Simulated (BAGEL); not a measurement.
# GeNH3Cl (SMILES [NH2][GeH][Cl]) at 3 levels

Aim: a comparison of 3 runs (UHF/3-21G, ROHF/cc-pVDZ, UHF/cc-pVDZ) of GeNH3Cl. 

The results are computed with BAGEL 1.2.2.

### 1 The structure to begin with

GeNH3Cl has 6 atoms, charge 0, and is taken as a doublet. SMILES: `[NH2][GeH][Cl]`. The N1–H5 distance was set to 1.314 Å, away from the relaxed value.

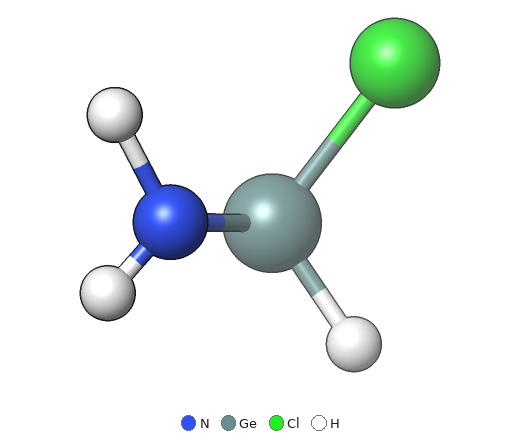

The structure, seen from a chosen angle (nitrogen blue, germanium teal, chlorine green, hydrogen white).

### 2 The energy at UHF/3-21G (density fitting with qzvpp-jkfit) (run 1)

The input, hf.json:

```json
{ "bagel" : [

{
  "title" : "molecule",
  "basis" : "3-21g",
  "df_basis" : "qzvpp-jkfit",
  "angstrom" : "true",
  "geometry" : [
    { "atom" : "N", "xyz" : [      -0.313572,       0.537573,      -0.626620 ] },
    { "atom" : "Ge", "xyz" : [       0.208128,       0.068673,       1.069780 ] },
    { "atom" : "Cl", "xyz" : [       1.375728,      -1.737227,       0.784980 ] },
    { "atom" : "H", "xyz" : [      -0.851772,       1.390873,      -0.699720 ] },
    { "atom" : "H", "xyz" : [      -0.888700,      -0.414300,      -1.327200 ] },
    { "atom" : "H", "xyz" : [       1.175928,       1.188773,       1.560980 ] }
  ]
},

{ "title" : "uhf", "nopen" : 1 },

{ "title" : "print", "file" : "orbitals.molden", "orbitals" : "true" }

]}
```

Command:

```console
$ BAGEL_NUM_THREADS=1 BAGEL hf.json > hf.out
```

Log:

```text
* using 1 threads per process

  ===============================================================
  ===============================================================

  *** Geometry ***

  { "atom" : "N", "xyz" : [     -0.592565,      1.015866,     -1.184140 ] },
  { "atom" : "Ge", "xyz" : [      0.393305,      0.129773,      2.021591 ] },
  { "atom" : "Cl", "xyz" : [      2.599749,     -3.282883,      1.483397 ] },
  { "atom" : "H", "xyz" : [     -1.609616,      2.628369,     -1.322279 ] },
  { "atom" : "H", "xyz" : [     -1.679400,     -0.782914,     -2.508045 ] },
  { "atom" : "H", "xyz" : [      2.222182,      2.246455,      2.949825 ] },

  Number of auxiliary basis functions:      525

  Since a DF basis is specified, we compute 2- and 3-index integrals:
    o Being stored without compression. Storage requirement is 0.011 GB

  Number of basis functions:       50
  Number of electrons      :       59

    * METHOD: MOLECULE                             0.36

  *** Open-shell HF ***

  === Nuclear Repulsion ===
   257.5059541133

      * DIIS with orbital gradients will be used.

  === UHF iteration (3-21g) ===
      0      -2578.39395447          0.04299279           0.15
      1      -2578.47091168          0.02721681           0.15
      2      -2578.49267708          0.01939527           0.15
[... 18 lines of this table left out ...]
     21      -2578.50901589          0.00000001           0.15
    * SCF iteration converged.

    * S^2 (UHF) is 0.7629

    * Permanent dipole moment:
           (    1.443026,    -1.071326,    -0.077651) a.u.

    * METHOD: UHF                                  3.54

    * METHOD: PRINT                                0.02

  ===============================================================
```

It took 4.2 s on 1 thread of Arm Neoverse N1, shared host; peak memory 0.09 GiB.

### 3 A single-point energy at ROHF/cc-pVDZ (density fitting with qzvpp-jkfit) (run 2)

The input, input.json:

```json
{ "bagel": [

{
  "title": "molecule",
  "basis": "cc-pvdz.json",
  "df_basis": "qzvpp-jkfit",
  "angstrom": true,
  "geometry": [
    { "atom": "N", "xyz": [      -0.313572,       0.537573,      -0.626620 ] },
    { "atom": "Ge", "xyz": [       0.208128,       0.068673,       1.069780 ] },
    { "atom": "Cl", "xyz": [       1.375728,      -1.737227,       0.784980 ] },
    { "atom": "H", "xyz": [      -0.851772,       1.390873,      -0.699720 ] },
    { "atom": "H", "xyz": [      -0.888700,      -0.414300,      -1.327200 ] },
    { "atom": "H", "xyz": [       1.175928,       1.188773,       1.560980 ] }
  ]
},

{
  "title": "rohf",
  "nopen": 1
},

{
  "title": "print",
  "file": "orbitals.molden",
  "orbitals": true
}

]}
```

The basis set cc-pVDZ is read from a file made from the Basis Set Exchange's data (not shown).

Command:

```console
$ BAGEL_NUM_THREADS=1 BAGEL input.json > input.out
```

Log:

```text
* using 1 threads per process

  ===============================================================
  ===============================================================

  *** Geometry ***

  { "atom" : "N", "xyz" : [     -0.592565,      1.015866,     -1.184140 ] },
  { "atom" : "Ge", "xyz" : [      0.393305,      0.129773,      2.021591 ] },
  { "atom" : "Cl", "xyz" : [      2.599749,     -3.282883,      1.483397 ] },
  { "atom" : "H", "xyz" : [     -1.609616,      2.628369,     -1.322279 ] },
  { "atom" : "H", "xyz" : [     -1.679400,     -0.782914,     -2.508045 ] },
  { "atom" : "H", "xyz" : [      2.222182,      2.246455,      2.949825 ] },

  Number of auxiliary basis functions:      525

  Since a DF basis is specified, we compute 2- and 3-index integrals:
    o Being stored without compression. Storage requirement is 0.023 GB

  Number of basis functions:       74
  Number of electrons      :       59

    * METHOD: MOLECULE                             0.47

  *** Open-shell HF ***

  === Nuclear Repulsion ===
   257.5059541133

      * DIIS with orbital gradients will be used.

  === ROHF iteration (cc-pvdz.json) ===
      0      -2590.80391570          0.03351581           0.25
      1      -2590.91667685          0.02685351           0.24
      2      -2590.96234482          0.01842867           0.25
[... 13 lines of this table left out ...]
     16      -2591.01115687          0.00000000           0.24
    * SCF iteration converged.

    * S^2 (ROHF) is 0.7500

    * Permanent dipole moment:
           (    1.070467,    -0.733839,    -0.010569) a.u.

    * METHOD: ROHF                                 4.45

    * METHOD: PRINT                                0.03

  ===============================================================
```

Run time: 5.4 s. Hardware: 1 thread of Arm Neoverse N1, shared host; peak memory 0.12 GiB.

### 4 The energy at UHF/cc-pVDZ (density fitting with qzvpp-jkfit) (run 3)

The input, job.json:

```json
{ "bagel" : [

{
  "title" : "molecule",
  "basis" : "cc-pvdz.json",
  "df_basis" : "qzvpp-jkfit",
  "angstrom" : true,
  "geometry" : [
    { "atom" : "N", "xyz" : [      -0.313572,       0.537573,      -0.626620 ] },
    { "atom" : "Ge", "xyz" : [       0.208128,       0.068673,       1.069780 ] },
    { "atom" : "Cl", "xyz" : [       1.375728,      -1.737227,       0.784980 ] },
    { "atom" : "H", "xyz" : [      -0.851772,       1.390873,      -0.699720 ] },
    { "atom" : "H", "xyz" : [      -0.888700,      -0.414300,      -1.327200 ] },
    { "atom" : "H", "xyz" : [       1.175928,       1.188773,       1.560980 ] }
  ]
},

{ "title" : "uhf", "nopen" : 1 },

{ "title" : "print", "file" : "orbitals.molden", "orbitals" : true }

]}
```

The basis set cc-pVDZ is read from a file made from the Basis Set Exchange's data (not shown).

Command:

```console
$ BAGEL_NUM_THREADS=1 BAGEL job.json > job.out
```

Log:

```text
* using 1 threads per process

  ===============================================================
  ===============================================================

  *** Geometry ***

  { "atom" : "N", "xyz" : [     -0.592565,      1.015866,     -1.184140 ] },
  { "atom" : "Ge", "xyz" : [      0.393305,      0.129773,      2.021591 ] },
  { "atom" : "Cl", "xyz" : [      2.599749,     -3.282883,      1.483397 ] },
  { "atom" : "H", "xyz" : [     -1.609616,      2.628369,     -1.322279 ] },
  { "atom" : "H", "xyz" : [     -1.679400,     -0.782914,     -2.508045 ] },
  { "atom" : "H", "xyz" : [      2.222182,      2.246455,      2.949825 ] },

  Number of auxiliary basis functions:      525

  Since a DF basis is specified, we compute 2- and 3-index integrals:
    o Being stored without compression. Storage requirement is 0.023 GB

  Number of basis functions:       74
  Number of electrons      :       59

    * METHOD: MOLECULE                             0.47

  *** Open-shell HF ***

  === Nuclear Repulsion ===
   257.5059541133

      * DIIS with orbital gradients will be used.

  === UHF iteration (cc-pvdz.json) ===
      0      -2590.80391570          0.03351581           0.24
      1      -2590.92253529          0.02649863           0.24
      2      -2590.96892497          0.01788516           0.24
[... 19 lines of this table left out ...]
     22      -2591.01393401          0.00000001           0.24
    * SCF iteration converged.

    * S^2 (UHF) is 0.7633

    * Permanent dipole moment:
           (    1.068414,    -0.745864,     0.034908) a.u.

    * METHOD: UHF                                  5.84

    * METHOD: PRINT                                0.03

  ===============================================================
```

It took 6.6 s on 1 thread of Arm Neoverse N1, shared host; peak memory 0.12 GiB.

### 5 All runs side by side

| run | level | energy (Eh) | dipole moment (D) | ⟨S²⟩ | wall time |
| --- | --- | --- | --- | --- | --- |
| 1 | UHF/3-21G (density fitting with qzvpp-jkfit) | -2578.509016 | 4.57 | 0.763 | 4.2 s |
| 2 | ROHF/cc-pVDZ (density fitting with qzvpp-jkfit) | -2591.011157 | 3.30 | 0.750 | 5.4 s |
| 3 | UHF/cc-pVDZ (density fitting with qzvpp-jkfit) | -2591.013934 | 3.31 | 0.763 | 6.6 s |

### 6 Results

| quantity | value |
| --- | --- |
| run 3: total energy | -2591.01393 Eh |
| run 3: dipole moment | 3.31 D |
| run 3: ⟨S²⟩ | 0.763 |

The dipole moment (its size) runs from 3.30 D (ROHF/cc-pVDZ) to 4.57 D (UHF/3-21G). The two ends differ in method and basis. All runs together took 16 s, the longest 6.6 s.
